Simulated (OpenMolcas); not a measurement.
Single-point calculation of C2H3N (part 2 of 2)

C2H3N (isocyanomethane), SMILES [C-]#[N+]C; CASSCF/ANO-R1, sfX2C (OpenMolcas 26.06). The geometry comes from this level: PBE0-D4/def2-TZVP.

Geometry of the input (Å):
```
C  0.7994  -1.7232  0.8840
N  0.3552  -0.7658  0.3929
C  -0.1825  0.3934  -0.2018
H  -1.1308  0.1562  -0.6860
H  0.5109  0.7832  -0.9483
H  -0.3522  1.1562  0.5592
```

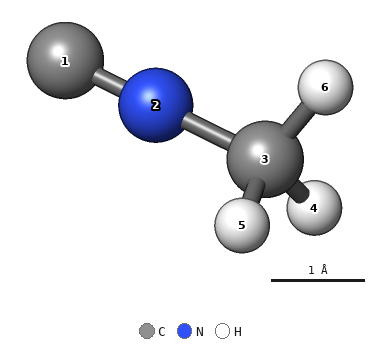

Fig. 1: The structure as given in the input (ball-and-stick view, seen at a tilt; atoms are numbered from 1 in the order of the input).

**Log, continued**
```
          iter iter root      energy       change     param      element    value   shift minimum  type update hh:mm:ss
 Nr of preliminary CI iterations:   1
 ###############################################################################
 ###    WARNING: Large orbital rotation.                                     ###
 ###############################################################################
      Molecular orbital  13 of symmetry 1 MO space 2  weight is    0.076232
        1   1   18    1  -131.99372925    0.00E+00   6.84E-01*  13  17 1  7.34E-04*  0.00   0.00    SX    NO    0:00:00
 ###############################################################################
 ###    WARNING: Large orbital rotation.                                     ###
 ###############################################################################
      Molecular orbital  12 of symmetry 1 MO space 2  weight is    0.041835
        2   1   26    1  -132.00847068   -1.47E-02*  6.80E-01*  10  35 1 -6.96E-03*  0.00   0.00    SX    NO    0:00:00
        3   1   12    1  -132.02606999   -1.76E-02*  9.22E-02   11  15 1  9.05E-03*  0.00   0.00    SX    NO    0:00:00
        4   1   10    1  -132.03031636   -4.25E-03*  3.22E-02   10  35 1 -4.63E-03*  0.00   0.00    SX    NO    0:00:00
        5   1   10    1  -132.03152215   -1.21E-03*  6.16E-02   13  35 1 -3.15E-03*  0.00   1.76    QN   YES    0:00:00
        6   1    9    1  -132.03254388   -1.02E-03*  2.49E-02   11  21 1 -1.22E-03*  0.00   1.19    QN   YES    0:00:00
        7   1    9    1  -132.03269469   -1.51E-04* -4.56E-02    9  16 1  1.37E-03*  0.00   1.89    QN   YES    0:00:00
        8   1   10    1  -132.03288144   -1.87E-04* -7.53E-02    9  16 1 -1.80E-03*  0.00   1.43    QN   YES    0:00:00
        9   1   10    1  -132.03332710   -4.46E-04* -7.58E-02   11  21 1  2.95E-03*  0.00   2.50    LS   YES    0:00:00
       10   1   11    1  -132.03404107   -7.14E-04* -7.62E-02   11  21 1  4.11E-03*  0.00   2.50    LS   YES    0:00:00
       11   1   11    1  -132.03504820   -1.01E-03*  1.39E-01*  11  21 1  4.83E-03*  0.00   2.50    QN   YES    0:00:00
       12   1   11    1  -132.03344044    1.61E-03*  9.16E-02   11  21 1  3.05E-03*  0.00  -0.50    LS   YES    0:00:00
       13   1   11    1  -132.03439326   -9.53E-04*  8.81E-02   11  21 1  4.33E-03*  0.00   2.50    LS   YES    0:00:00
       14   1   11    1  -132.03567509   -1.28E-03*  1.54E-01*  11  21 1  5.20E-03*  0.00   2.50    QN   YES    0:00:00
       15   1   11    1  -132.03361275    2.06E-03*  9.77E-02    4  12 1  3.67E-03*  0.00  -0.50    LS   YES    0:00:00
       16   1   11    1  -132.03479048   -1.18E-03*  9.18E-02   11  21 1  4.54E-03*  0.00   2.50    LS   YES    0:00:00
       17   1   11    1  -132.03626492   -1.47E-03*  1.68E-01*  11  31 1 -5.57E-03*  0.00   2.50    QN   YES    0:00:00
       18   1   11    1  -132.03370657    2.56E-03*  1.03E-01*   4  12 1  5.02E-03*  0.00  -0.50    LS   YES    0:00:00
       19   1   11    1  -132.03512541   -1.42E-03*  9.52E-02   11  31 1 -4.81E-03*  0.00   2.50    LS   YES    0:00:00
       20   1   11    1  -132.03679481   -1.67E-03*  1.80E-01*  11  31 1 -5.94E-03*  0.00   2.50    QN   YES    0:00:00
       21   1   11    1  -132.03374550    3.05E-03*  1.07E-01*   4  12 1  6.18E-03*  0.00  -0.50    LS   YES    0:00:00
       22   1   11    1  -132.03538684   -1.64E-03*  9.68E-02   11  31 1 -5.21E-03*  0.00   2.50    LS   YES    0:00:00
       23   1   11    1  -132.03722559   -1.84E-03*  1.87E-01*  11  31 1 -6.19E-03*  0.00   2.50    QN   YES    0:00:00
       24   1   11    1  -132.03374701    3.48E-03*  1.08E-01*   4  12 1  7.13E-03*  0.00  -0.50    LS   YES    0:00:00
       25   1   11    1  -132.03557907   -1.83E-03*  9.67E-02   11  31 1 -5.53E-03*  0.00   2.50    LS   YES    0:00:00
       26   1   11    1  -132.03755831   -1.98E-03*  1.87E-01*  11  31 1 -6.34E-03*  0.00   2.50    QN   YES    0:00:00
       27   1   11    1  -132.03377497    3.78E-03*  1.06E-01*   4  12 1  7.72E-03*  0.00  -0.50    LS   YES    0:00:00
       28   1   11    1  -132.03574250   -1.97E-03*  9.42E-02    4  12 1  5.85E-03*  0.00   2.50    LS   YES    0:00:00
       29   1   11    1  -132.03781978   -2.08E-03*  1.75E-01*  11  31 1 -6.44E-03*  0.00   2.50    QN   YES    0:00:00
       30   1   11    1  -132.03390447    3.92E-03*  9.95E-02    4  12 1  8.04E-03*  0.00  -0.50    LS   YES    0:00:00
       31   1   11    1  -132.03594190   -2.04E-03*  8.80E-02    4  12 1  6.12E-03*  0.00   2.50    LS   YES    0:00:00
       32   1   11    1  -132.03807382   -2.13E-03* -1.79E-01*  11  31 1 -6.52E-03*  0.00   2.50    QN   YES    0:00:00
       33   1   11    1  -132.03438805    3.69E-03* -1.03E-01*   4  12 1  8.05E-03*  0.00  -0.50    LS   YES    0:00:00
       34   1   11    1  -132.03633494   -1.95E-03* -9.22E-02    4  12 1  6.37E-03*  0.00   2.50    LS   YES    0:00:00
       35   1   11    1  -132.03842694   -2.09E-03* -2.00E-01*  11  31 1 -6.59E-03*  0.00   2.50    QN   YES    0:00:00
       36   1   11    1  -132.03615445    2.27E-03* -1.23E-01*   4  12 1  7.86E-03*  0.00  -0.50    LS   YES    0:00:00
       37   1   11    1  -132.03735580   -1.20E-03* -1.14E-01*   4  12 1  6.68E-03*  0.00   2.50    LS   YES    0:00:00
       38   1   11    1  -132.03899620   -1.64E-03* -1.44E-01*  11  31 1 -6.60E-03*  0.00   2.50    QN   YES    0:00:00
       39   1   12    1  -132.03866042    3.36E-04* -9.64E-02    4  12 1  6.96E-03*  0.00   2.50    LS   YES    0:00:00
       40   1   12    1  -132.03894841   -2.88E-04* -9.35E-02    4  12 1  7.49E-03*  0.00   2.50    LS   YES    0:00:00
       41   1   14    1  -132.03956887   -6.20E-04* -1.16E-01*   4  12 1  7.82E-03*  0.00   2.50    QN   YES    0:00:00
       42   1   12    1  -132.03950577    6.31E-05* -8.68E-02    4  12 1  6.90E-03*  0.00   2.50    LS   YES    0:00:00
       43   1   12    1  -132.03980105   -2.95E-04* -9.11E-02   11  21 1  6.78E-03*  0.00   2.50    LS   YES    0:00:00
       44   1   12    1  -132.04042498   -6.24E-04* -1.23E-01*  11  21 1  6.80E-03*  0.00   2.50    QN   YES    0:00:00
       45   1   12    1  -132.03985001    5.75E-04* -9.01E-02   11  21 1  6.63E-03*  0.00  -0.50    LS   YES    0:00:00
       46   1   12    1  -132.04021341   -3.63E-04* -9.31E-02   11  21 1  6.76E-03*  0.00   2.50    LS   YES    0:00:00
       47   1   12    1  -132.04092841   -7.15E-04* -1.27E-01*  11  21 1  6.87E-03*  0.00   2.50    QN   YES    0:00:00
       48   1   12    1  -132.04018386    7.45E-04* -9.18E-02   11  21 1  6.56E-03*  0.00  -0.50    LS   YES    0:00:00
       49   1   12    1  -132.04065668   -4.73E-04* -9.38E-02   11  21 1  6.79E-03*  0.00   2.50    LS   YES    0:00:00
       50   1   11    1  -132.04148408   -8.27E-04* -1.33E-01*  11  21 1  7.00E-03*  0.00   2.50    QN   YES    0:00:00
       51   1   12    1  -132.04053658    9.47E-04* -9.45E-02   11  21 1  6.48E-03*  0.00  -0.50    LS   YES    0:00:00
       52   1   12    1  -132.04113414   -5.98E-04* -9.51E-02   11  21 1  6.85E-03*  0.00   2.50    LS   YES    0:00:00
       53   1   11    1  -132.04209121   -9.57E-04* -1.39E-01*  11  21 1  7.20E-03*  0.00   2.50    QN   YES    0:00:00
       54   1   12    1  -132.04093972    1.15E-03* -9.61E-02   11  21 1  6.59E-03*  0.00  -0.50    LS   YES    0:00:00
       55   1   11    1  -132.04165725   -7.18E-04* -9.52E-02   11  21 1  7.01E-03*  0.00   2.50    LS   YES    0:00:00
       56   1   11    1  -132.04270784   -1.05E-03* -1.43E-01*  11  21 1  7.42E-03*  0.00   2.50    QN   YES    0:00:00
       57   1   12    1  -132.04136419    1.34E-03* -9.77E-02   11  21 1  6.49E-03*  0.00  -0.50    LS   YES    0:00:00
       58   1   11    1  -132.04220073   -8.37E-04* -9.60E-02   11  21 1  7.13E-03*  0.00   2.50    LS   YES    0:00:00
       59   1   11    1  -132.04335088   -1.15E-03* -1.39E-01*  11  21 1  7.72E-03*  0.00   2.50    QN   YES    0:00:00
       60   1   14    1  -132.04189744    1.45E-03* -9.24E-02   11  31 1 -7.65E-03*  0.00  -0.50    LS   YES    0:00:00
       61   1   11    1  -132.04281194   -9.14E-04* -8.93E-02   11  21 1  7.43E-03*  0.00   2.50    LS   YES    0:00:00
       62   1   11    1  -132.04387833   -1.07E-03* -1.47E-01*  11  21 1  7.99E-03*  0.00   2.50    QN   YES    0:00:00
       63   1   14    1  -132.04306956    8.09E-04*  5.17E-02    4  12 1 -1.28E-02*  0.00   0.29    SX   YES    0:00:00
       64   1   14    1  -132.04601644   -2.95E-03*  5.59E-02    4  12 1 -8.04E-03*  0.00   2.50    LS   YES    0:00:00
       65   1   13    1  -132.04870449   -2.69E-03*  5.90E-02    9  11 1  6.27E-03*  0.00   2.50    LS   YES    0:00:00
       66   1   19    1  -132.05055161   -1.85E-03*  8.80E-02    9  11 1  8.03E-03*  0.00   1.71    QN   YES    0:00:00
       67   1   12    1  -132.04821607    2.34E-03*  6.05E-02   11  21 1 -8.76E-03*  0.00  -0.50    LS   YES    0:00:00
       68   1   18    1  -132.04994553   -1.73E-03* -1.30E-01*  11  21 1 -7.78E-03*  0.00   2.50    QN   YES    0:00:00
       69   1   18    1  -132.05271084   -2.77E-03*  1.28E-01*   9  11 1  9.18E-03*  0.00   1.62    QN   YES    0:00:00
       70   1   14    1  -132.05465554   -1.94E-03*  8.43E-02    9  11 1  9.29E-03*  0.00   1.41    QN   YES    0:00:00
       71   1   14    1  -132.05650591   -1.85E-03* -1.25E-01*   9  16 1 -1.42E-02*  0.00   1.72    QN   YES    0:00:00
       72   1   14    1  -132.05864340   -2.14E-03* -1.01E-01*   9  16 1 -1.56E-02*  0.00   1.87    QN   YES    0:00:00
       73   1   13    1  -132.06050845   -1.87E-03* -7.74E-02    9  16 1 -1.25E-02*  0.00   1.49    QN   YES    0:00:00
       74   1   13    1  -132.06122607   -7.18E-04*  2.35E-02    9  16 1 -7.57E-03*  0.00   1.40    QN   YES    0:00:00
       75   1   13    1  -132.06152891   -3.03E-04*  1.91E-02    9  16 1 -3.21E-03*  0.00   1.28    QN   YES    0:00:00
       76   1   12    1  -132.06164717   -1.18E-04* -6.39E-03    9  16 1 -1.36E-03*  0.00   1.33    QN   YES    0:00:00
       77   1   10    1  -132.06168276   -3.56E-05* -2.60E-03    9  16 1 -4.00E-04*  0.00   1.15    QN   YES    0:00:00
       78   1   10    1  -132.06168668   -3.92E-06* -1.04E-03    9  16 1 -5.31E-04*  0.00   1.24    QN   YES    0:00:00
       79   1   10    1  -132.06168758   -8.96E-07*  3.73E-04    9  16 1 -2.49E-04*  0.00   1.04    QN   YES    0:00:00
       80   1   10    1  -132.06168782   -2.40E-07*  8.23E-04    9  16 1 -2.73E-04*  0.00   1.61    QN   YES    0:00:00
       81   1    9    1  -132.06168798   -1.59E-07*  4.64E-04    9  16 1  1.16E-04*  0.00   0.70    QN   YES    0:00:00
       82   1    9    1  -132.06168804   -6.07E-08* -7.86E-05    9  16 1 -1.26E-04*  0.00   0.77    QN   YES    0:00:00
       83   1    7    1  -132.06168806   -1.93E-08* -1.18E-04    9  16 1 -3.28E-05   0.00   2.50    LS   YES    0:00:00
       84   1    8    1  -132.06168806   -7.25E-09   6.17E-05    9  16 1  3.65E-05   0.00   0.77    QN   YES    0:00:00
      Convergence after 84 iterations
       85   1    8    1  -132.06168807   -3.51E-09   6.17E-05    9  16 1 -1.42E-05   0.00   0.77    QN   YES    0:00:00

      ************************************************************************************************************************
                                                      Wave function printout:
                       occupation of active orbitals, and spin coupling of open shells (u,d: Spin up or down)
      ************************************************************************************************************************

      Note: transformation to natural orbitals
      has been made, which may change the order of the CSFs.

      printout of CI-coefficients larger than  0.05 for root  1
      energy=    -132.061688
      conf/sym  1111     Coeff  Weight
             1  2200  -0.97579 0.95216
             6  2020   0.11581 0.01341
            10  udud  -0.10055 0.01011
            14  0202   0.11581 0.01341
            15  uudd  -0.09653 0.00932

      Natural orbitals and occupation numbers for root  1
      sym 1:   1.951202   1.951201   0.048799   0.048798

      ************************************************************************************************************************
      *                                                    Final results                                                     *
      ************************************************************************************************************************

++    Final optimization conditions:
      ------------------------------

      Average CI energy                            -132.06168807
      RASSCF energy for state  1                   -132.06168807
      Super-CI energy                                -0.00000001
      RASSCF energy change                           -0.00000000
      Max change in MO coefficients              -1.086E-04
      Max non-diagonal density matrix element     6.172E-05
      Maximum BLB matrix element                 -1.418E-05
      (orbital pair   9,  16 in symmetry   1)
      Norm of electronic gradient            2.346E-05
--

      Final state energy(ies):
      ------------------------

::    RASSCF root number  1 Total energy:   -132.06168807
      Von Neumann Entropy (Root   1) =  0.33095

      Mulliken population analysis for root number:  1
      -----------------------------------------------

++    Molecular charges:
      ------------------

      Mulliken charges per centre
      ---------------------------

                C1      N2      C3      H4      H5      H6
      Total    6.1914  6.9929  6.0283  0.9291  0.9291  0.9291

      N-E     -0.1914  0.0071 -0.0283  0.0709  0.0709  0.0709

      Total electronic charge=   22.000000

      Total            charge=   -0.000000
--

      Expectation values of various properties for root number:  1
      -----------------------------------------------------------

++    Molecular properties:
      ---------------------

      Charge (e):
                      =   -0.0000
      Dipole Moment (debye):
      Origin of the operator (angstrom)=    0.2778   -0.5989    0.3072
                   X= -1.5602E+00               Y=  3.3631E+00               Z= -1.7254E+00           Total=  4.0892E+00
      Quadrupole Moment (debye*angstrom):
      Origin of the operator (angstrom)=    0.2778   -0.5989    0.3072
                  XX= -1.8166E+01              XY=  1.0204E+00              XZ= -5.2350E-01              YY= -1.9892E+01
                  YZ=  1.1285E+00              ZZ= -1.8271E+01
      In traceless form (debye*angstrom)
                  XX=  9.1575E-01              XY=  1.5307E+00              XZ= -7.8526E-01              YY= -1.6733E+00
                  YZ=  1.6927E+00              ZZ=  7.5751E-01
--

      LoProp population analysis for root number:  1
      -----------------------------------------------

++    LoProp analysis:
      ----------------

++    Static properties:
      ------------------

      LoProp Charges per center

                   C1       N2       C3       H4       H5       H6
      Nuclear      6.0000   7.0000   6.0000   1.0000   1.0000   1.0000
      Electronic  -6.1942  -7.0148  -6.6321  -0.7196  -0.7197  -0.7196

      Total       -0.1942  -0.0148  -0.6321   0.2804   0.2803   0.2804
--

      Natural Bond Order analysis for root number:  1

++    Natural Bond Order analysis
      ---------------------------
      Based on LoProp computed density
      -------------------------------------------------------------------------------------
      Atom A       Atom B       Bond Order | Atom A       Atom B       Bond Order
        C1           N2             0.778  |   C3           H5             0.779
        C3           H4             0.779  |   C3           H6             0.783
      -------------------------------------------------------------------------------------
      NBO located      6.237 electrons involved in    4 bonds.
      NBO located      0.998 non-bonded electrons on atom C1
      NBO located      0.993 non-bonded electrons on atom N2
      NBO located      0.977 non-bonded electrons on atom C3
      The remaining    3.994 electrons are to be considered as diffuse
--

--

      Average orbitals are written to the RASORB file
      Natural orbitals for root   1 are written to the RASORB.1 file
      Spin density orbitals for root   1 are written to the SPDORB.1 file

--- Stop Module: rasscf /rc=_RC_ALL_IS_WELL_ ---
--- Module rasscf spent 6 seconds ---

.##################.
.# Happy landing! #.
.##################.

    Timing: Wall=9.32 User=7.95 System=1.36
```

**Results in brief**

| quantity | value |
| --- | --- |
| outcome | converged |
| total energy | −132.061688 hartree |
| CASSCF energy | −132.061688 hartree |
| basis functions | 57 |
| hardware | 1 thread of Arm Neoverse V1, 24 GiB of memory available, shared host |
| wall time | 9.6 s |
| peak memory | 0.4 GiB |

**Remarks**

Also noted for this run: an active orbital turned away from the chosen space.
